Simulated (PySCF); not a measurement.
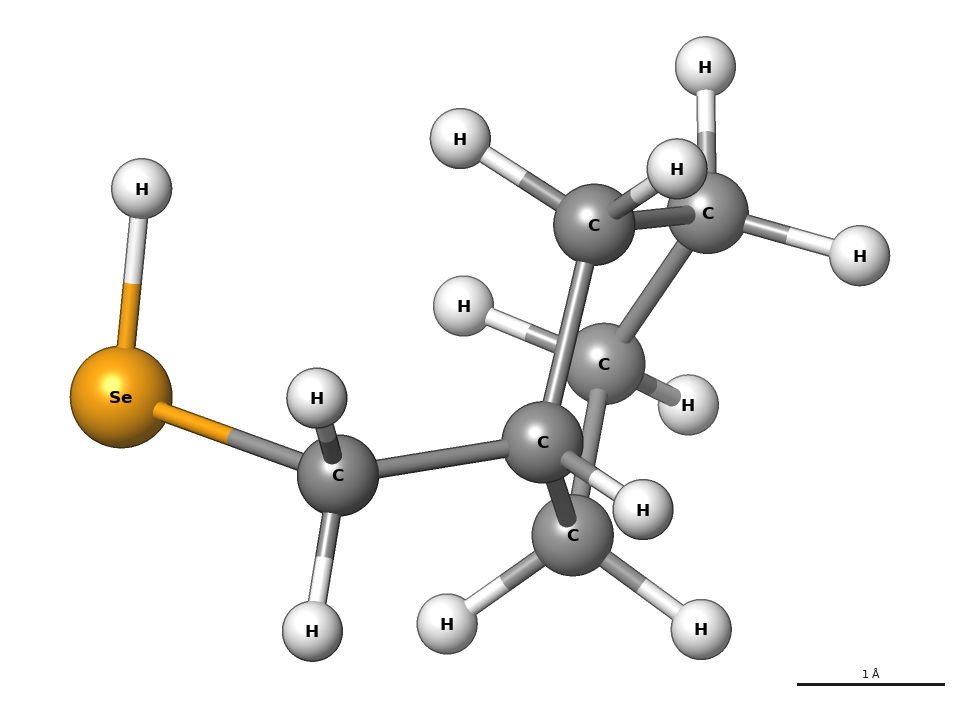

The computed structure is the end point of a GFN2-xTB optimisation. No frequency run is at hand to confirm it as a minimum.

> Count the atoms of each element.

C6H12Se, 19 atoms: 6 carbon, 12 hydrogen and 1 selenium.

> Give the symmetry (Schoenflies symbol).

C1.

> What is its SMILES?

[SeH]CC1CCCC1

> Does it have rings?

Independent rings (smallest set): 1 of 5 members.

More results for the same structure follow; atom numbers are the same in all pictures, views and colours differ.

## Shape

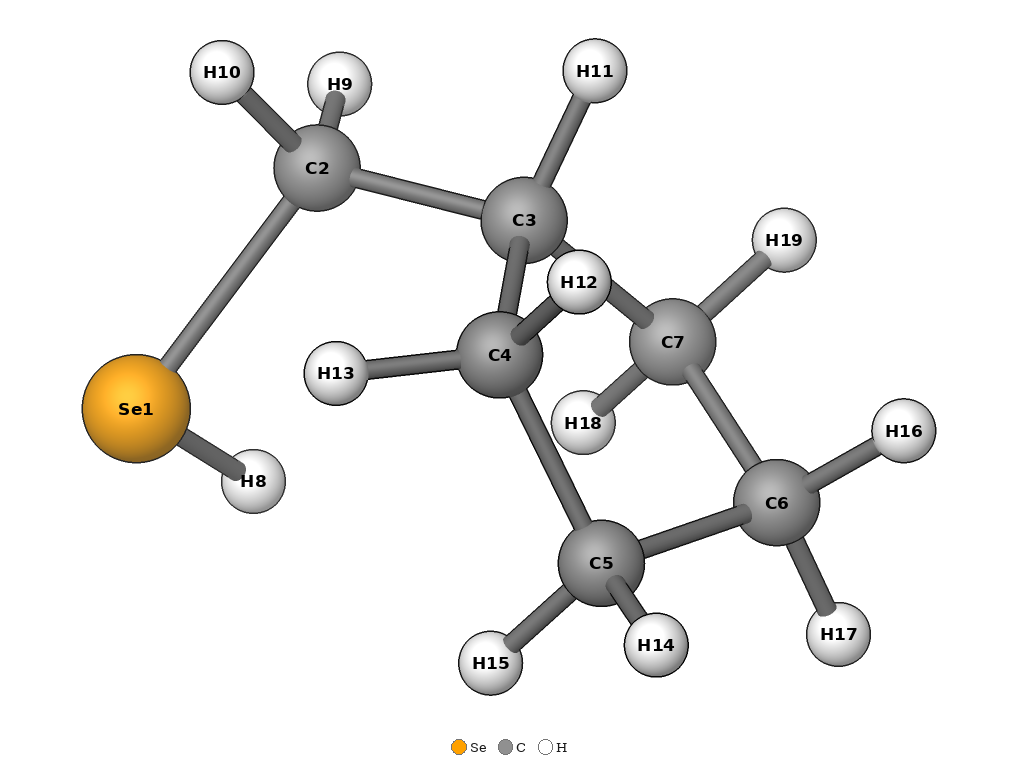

No frequency run is at hand to confirm it as a minimum.

Which atoms are bonded, and how long are the bonds? Leave out bonds to hydrogen.

| bond | length (Å) | order |
| --- | --- | --- |
| Se1–C2 | 1.975 | single |
| C2–C3 | 1.523 | single |
| C3–C4 | 1.543 | single |
| C3–C7 | 1.539 | single |
| C4–C5 | 1.528 | single |
| C5–C6 | 1.524 | single |
| C6–C7 | 1.526 | single |

## Electronic properties

No frequency run is at hand to confirm it as a minimum. Level of theory: PBE0/pcSseg-1, gas phase (PySCF 2.14.0).

> What is the LUMO energy (Kohn–Sham orbital)?

0.43 eV.

> Give the HOMO energy (Kohn–Sham orbital) at this level.

−6.47 eV.

> Give the dipole moment at this level.

1.51 D.

## NMR shielding

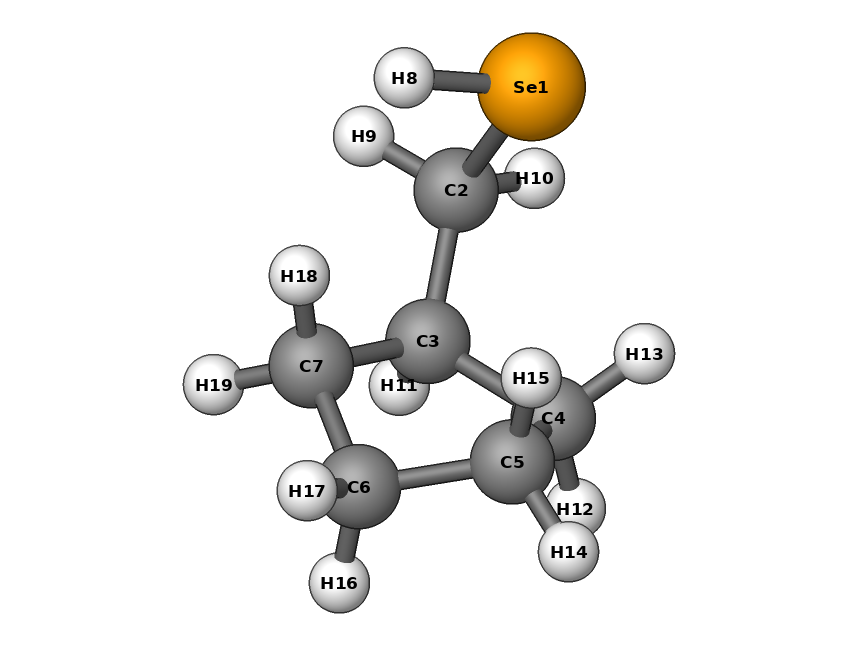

No frequency run is at hand to confirm it as a minimum. Level of theory: GIAO PBE0/pcSseg-1 NMR shielding, non-relativistic, gas phase (PySCF 2.14.0). Principal shieldings σ11 ≤ σ22 ≤ σ33, span Ω = σ33 − σ11, skew κ = 3(σiso − σ22)/Ω.

Give the shielding tensors of the C atoms.

```tsv
atom	σ11	σ22	σ33	σiso	Ω	κ
C2	121.7	153.9	169.1	148.2	47.3	−0.36
C3	129.1	156.7	157.3	147.7	28.2	−0.95
C4	123.5	160.9	171.8	152.1	48.2	−0.55
C5	132.8	163.0	170.4	155.4	37.5	−0.61
C6	127.8	164.2	171.0	154.3	43.2	−0.69
C7	125.0	164.3	171.7	153.7	46.7	−0.68
```

Shieldings and span in ppm.

## Ring current

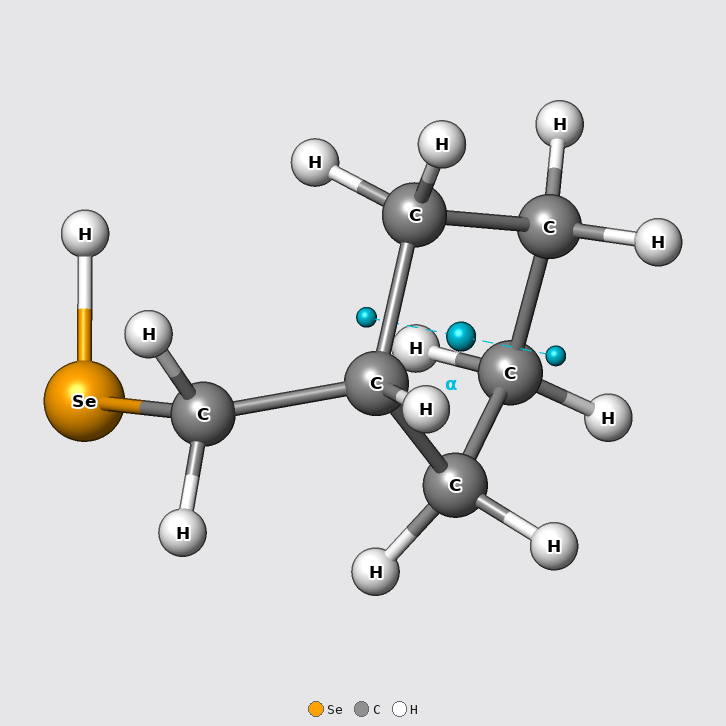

The small points mark where nucleus-independent chemical shifts (NICS) were computed: at the centre of each lettered ring and 1 Å above and below it. No frequency run is at hand to confirm it as a minimum. Properties computed with GIAO PBE0/pcSseg-1 NMR shielding, non-relativistic, gas phase (PySCF 2.14.0).

Give NICS(0), NICS(1) and the out-of-plane component NICS(1)zz for each ring (means of the two sides).

```
ring  members  NICS(0)  NICS(1)  NICS(1)zz
   α       C5     −6.0     −4.3       −5.5
```

Values in ppm.

> What do the values say about the ring currents?

Ring α: weak, as in a non-aromatic ring. NICS is one index among several.

The geometry is semi-empirical. Around Se such bond lengths and angles can be off by a tenth of an ångström or more and by several degrees, and values that hang on the shape move with them.

Cost: the PBE0/pcSseg-1 NMR shielding run behind this (19 atoms in its input) needed 43 s on one thread (processor not recorded).
